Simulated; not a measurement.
CH4O and related structures: several calculations on one system

Part 1: Relaxation

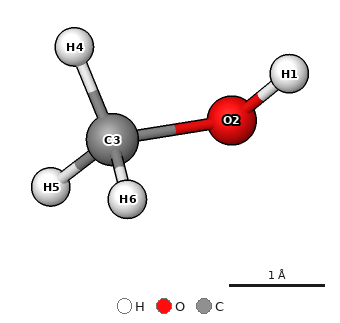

Starting structure of CH4O. A ball-and-stick model, seen from a free direction.



Method: RKS PBE0-D4/def2-TZVP.

Input file:
```yaml
crystal:
  periodic: [false, false, false]
  atoms:
    - {symbol: H, position_ang: [0.593149, 1.297871, -0.148912]}
    - {symbol: O, position_ang: [-0.020051, 0.683231, 0.277911]}
    - {symbol: C, position_ang: [0.724857, -0.303136, 1.025014]}
    - {symbol: H, position_ang: [1.346980, 0.218070, 1.750568]}
    - {symbol: H, position_ang: [-0.017063, -0.917177, 1.527167]}
    - {symbol: H, position_ang: [1.320046, -0.907488, 0.340641]}
basis:
  gaussian: {orbitals: def2-TZVP}
hamiltonian: {xc: pbe0, dispersion: d4}
relax: {f_tol: 0.005, max_steps: 200}
```

> Predict the outcome.

C3 moves most after the best rigid fit: 0.041 Å. Largest moves by element: C 0.041 Å, H 0.040 Å, O 0.017 Å. Some distances before and after: O2–C3 1.444 → 1.409 Å, C3–H4 1.089 → 1.097 Å, H1–O2 0.967 → 0.959 Å, C3–H5 1.086 → 1.090 Å. Bond angles that change, for instance: O2–C3–H4 108.2° → 112.4°, H4–C3–H6 111.8° → 108.6°, O2–C3–H6 109.6° → 112.4°. The energy falls by 0.045 eV in 5 geometry steps. The largest force component goes from 1.3 to 0.0016 eV/Å. The run took of the order of 8 core-seconds on a shared host.

Final geometry:

```xyz
6

H     0.5868    1.2714   -0.1649
O    -0.0278    0.6924    0.2903
C     0.7113   -0.2685    1.0084
H     1.3585    0.1849    1.7695
H    -0.0084   -0.9118    1.5156
H     1.3275   -0.8971    0.3535
```

Part 2: Relaxation

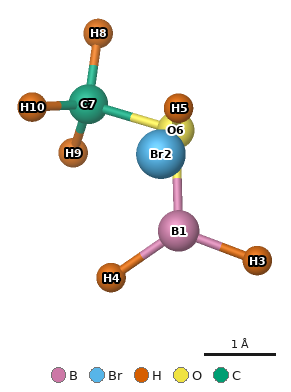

CH₆BBrO (started from a transition state, displaced along its imaginary mode), before the relaxation. A ball-and-stick model, seen from a free direction.

These are results of an electronic-structure code, RKS PBE0-D4/def2-TZVP, not measurements.

The input:
```yaml
crystal:
  periodic: [false, false, false]
  atoms:
    - {symbol: B, position_ang: [-1.061893, 0.139174, -0.732725]}
    - {symbol: Br, position_ang: [0.531823, 0.103056, -2.409722]}
    - {symbol: H, position_ang: [-1.807792, 1.015774, -1.049217]}
    - {symbol: H, position_ang: [-1.418773, -0.964485, -0.427459]}
    - {symbol: H, position_ang: [0.571039, 0.753506, -0.563000]}
    - {symbol: O, position_ang: [0.091327, 0.682589, 0.154262]}
    - {symbol: C, position_ang: [0.668701, -0.267226, 1.090948]}
    - {symbol: H, position_ang: [1.436597, 0.267190, 1.641299]}
    - {symbol: H, position_ang: [-0.097122, -0.636932, 1.778138]}
    - {symbol: H, position_ang: [1.086095, -1.092646, 0.517576]}
basis:
  gaussian: {orbitals: def2-TZVP}
hamiltonian: {xc: pbe0, dispersion: d4}
relax: {f_tol: 0.005, max_steps: 200}
```

Question: What does the optimiser find from here?

Answer: The energy falls by 1.087 eV in 12 accepted moves (13 points after the start). The largest force component goes from 7.9 to 0.0038 eV/Å. The line search rejected the trial step at point 3 of the run, counted from 0. The largest move after the best rigid fit is that of H5, 0.70 Å. Largest moves by element: H 0.70 Å, Br 0.67 Å, O 0.18 Å, B 0.15 Å, C 0.09 Å. Among the contacts that change: Br2–H5 1.958 → 2.864 Å, B1–Br2 2.314 → 2.026 Å, Br2–O6 2.665 → 2.885 Å, H5–O6 0.866 → 0.967 Å. Among the angles between lasting bonds that change: B1–O6–H5 88.1° → 106.9°, H4–B1–O6 113.4° → 105.0°, H3–B1–O6 111.0° → 104.4°. Among other motions, groups turn about B1–O6 by about 35°.

The structure at the end:

```xyz
10

B    -0.9930    0.1171   -0.8682
Br    0.2632   -0.5086   -2.3299
H    -1.6181    1.0708   -1.2297
H    -1.5765   -0.7976   -0.3628
H     0.5690    1.3098   -0.1387
O    -0.0343    0.6811    0.2818
C     0.7259   -0.2953    1.0265
H     1.3348    0.2333    1.7579
H    -0.0064   -0.9263    1.5217
H     1.3356   -0.8842    0.3414
```

After the run, drawn alike:

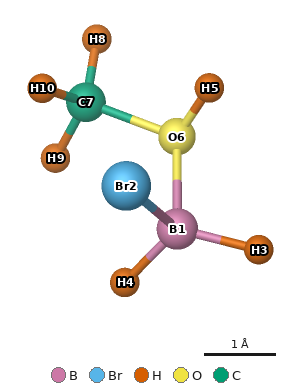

Part 3: Reaction

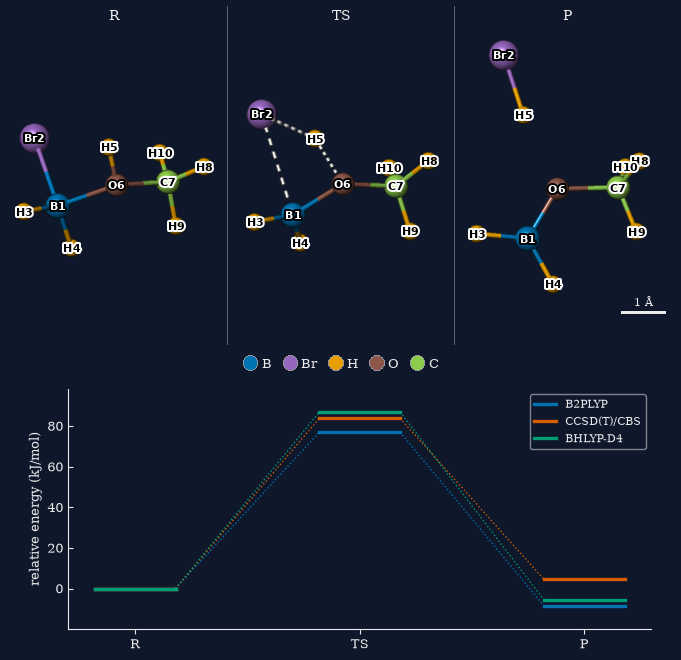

A reaction step of CH6BBrO, with its energy diagram. A ball-and-stick model, seen face on. Dashed sticks mark bonds that form or break.

Stationary points at PBE0-D4/def2-TZVP, single-point energies with B2PLYP, CCSD(T)/CBS, BHLYP-D4 (def2-TZVPP where no basis is named). The energies are electronic, without zero-point or thermal terms, and both ends are the minima reached downhill from the saddle, with any fragments still in contact. CCSD(T)/CBS stands for a frozen-core estimate: MP2 correlation extrapolated from def2-TZVPP and def2-QZVPP, CCSD(T) minus MP2 from the smaller set.

Question: Describe the step and its energetics.

Answer: Counted by bonded pieces, R holds CH₆BBrO and P holds CH₅BO + HBr. From R over the saddle to P, a bond forms: Br2–H5 (2.86 → 1.65 → 1.44 Å). Bonds break: B1–Br2 (2.03 → 2.54 → 4.25 Å), H5–O6 (0.97 → 1.27 → 1.87 Å). Bonds that stay but change much: B1–O6 (1.60 → 1.45 → 1.35 Å). The saddle has one imaginary mode, 983i cm⁻¹. With B2PLYP the barrier is 76.9 kJ/mol from R and 85.4 kJ/mol from P, and P lies 8.5 kJ/mol below R.

```csv
level,barrier from R (kJ/mol),barrier from P (kJ/mol),P less R (kJ/mol)
B2PLYP,76.9,85.4,−8.5
CCSD(T)/CBS,83.8,79.2,4.5
BHLYP-D4,86.9,92.4,−5.5
```

Against CCSD(T)/CBS, BHLYP-D4 comes closest on the barrier from R (+3.1 kJ/mol) and B2PLYP misses most (−6.8 kJ/mol).

Part 4: Reaction

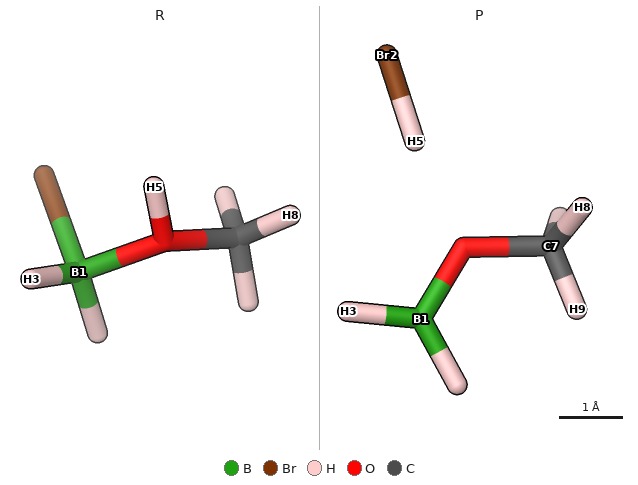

Reactant (R) and product (P) of one elementary step of CH$_{6}$BBrO. Style: stick. Shown at a tilt.

Stationary points at PBE0-D4/def2-TZVP, single-point energies with CCSD(T)/CBS (def2-TZVPP where no basis is named). The energies are electronic, without zero-point or thermal terms, and both ends are the minima reached downhill from the saddle, with any fragments still in contact. CCSD(T)/CBS stands for a frozen-core estimate: MP2 correlation extrapolated from def2-TZVPP and def2-QZVPP, CCSD(T) minus MP2 from the smaller set.

R:
```xyz
10

B    -0.9939    0.1103   -0.8681
Br    0.2601   -0.5294   -2.3256
H    -1.6186    1.0613   -1.2373
H    -1.5776   -0.7994   -0.3540
H     0.5699    1.3080   -0.1509
O    -0.0334    0.6836    0.2758
C     0.7269   -0.2869    1.0283
H     1.3370    0.2477    1.7543
H    -0.0054   -0.9128    1.5299
H     1.3352   -0.8823    0.3477
```

P:
```xyz
10

B    -1.4977    0.0824   -0.1625
Br    1.8926    1.0497   -2.5292
H    -2.0034    0.5053   -1.1580
H    -2.1191   -0.3080    0.7869
H     0.9246    0.6405   -1.5435
O    -0.1531    0.0557   -0.1358
C     0.5903   -0.4180    0.9780
H     1.2287    0.3889    1.3395
H    -0.0799   -0.7480    1.7741
H     1.2168   -1.2485    0.6506
```

**Predict the saddle point between them and the barrier.**

Counted by bonded pieces, R holds CH₆BBrO and P holds CH₅BO + HBr. From R over the saddle to P, a bond forms: Br2–H5 (2.86 → 1.65 → 1.44 Å). Bonds break: B1–Br2 (2.03 → 2.54 → 4.25 Å), H5–O6 (0.97 → 1.27 → 1.87 Å). Bonds that stay but change much: B1–O6 (1.60 → 1.45 → 1.35 Å). The saddle has one imaginary mode, 983i cm⁻¹. With CCSD(T)/CBS the barrier is 83.8 kJ/mol from R and 79.2 kJ/mol from P, and P lies 4.5 kJ/mol above R.

Saddle geometry:

```xyz
10

B    -1.1057    0.1706   -0.5727
Br    0.6496    0.1507   -2.4076
H    -1.7927    1.0116   -1.0511
H    -1.4269   -0.9677   -0.4251
H     0.6252    0.7162   -0.8557
O    -0.0155    0.6681    0.2436
C     0.6436   -0.2681    1.1044
H     1.4259    0.2692    1.6375
H    -0.0801   -0.6706    1.8119
H     1.0765   -1.0800    0.5148
```

The saddle point in the same view, with dashed sticks for the bonds that form or break:

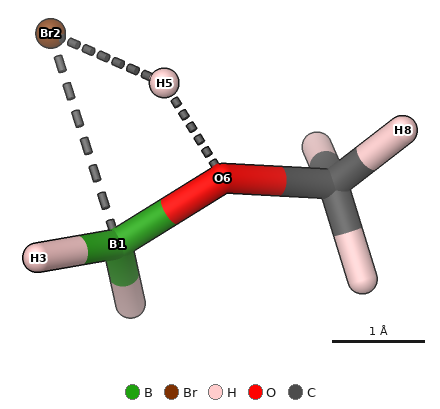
